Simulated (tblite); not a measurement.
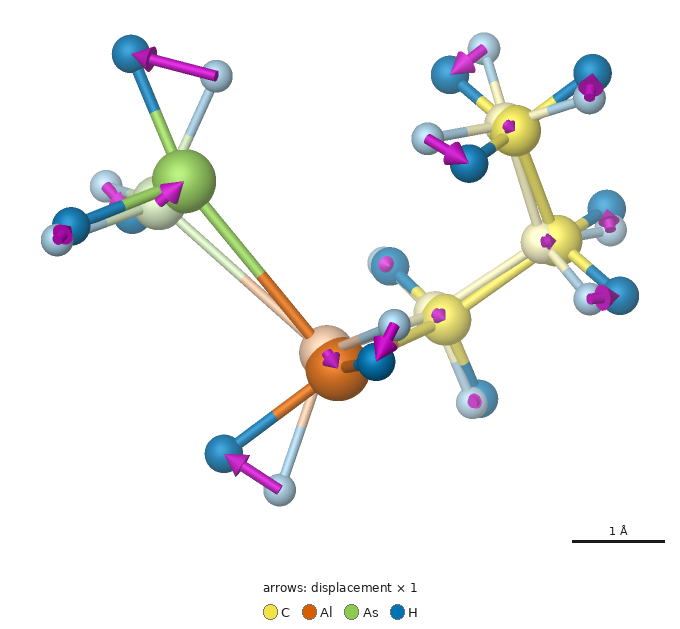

A relaxation of C3H12AlAs. The starting structure is drawn faded, the final one solid; purple arrows show the displacements, at their true length. The two geometries are superimposed by the best rigid fit.

Style: ball-and-stick. Shown at a tilt.

Computed with GFN2-xTB geometry optimisation, gas phase in tblite. 

Question: Which element moves most?

Answer: Hydrogen: up to 1.03 Å, against 0.39 Å for arsenic.

Question: What happened in the run?

Answer: The atom that moves furthest after the best rigid fit is an H atom (1.03 Å). Largest moves by element: H 1.03 Å, As 0.39 Å, Al 0.24 Å, C 0.16 Å. Some distances before and after: Al–As 2.452 → 2.642 Å, As–H 1.585 → 1.488 Å, As–H 1.564 → 1.483 Å, Al–H 1.636 → 1.563 Å. Bond angles that change, for instance: Al–As–H 106.5° → 162.8°, As–Al–H 112.7° → 87.3°, H–As–H 112.4° → 90.4°. Over 149 geometry steps the energy falls by 1.550 eV.

The GFN2-xTB geometry optimisation behind this (17 atoms in its input) took 0.79 s (wall time) on one thread of Arm Neoverse V2, with a peak memory of 0.18 GiB. The host was shared, so the time is rough.
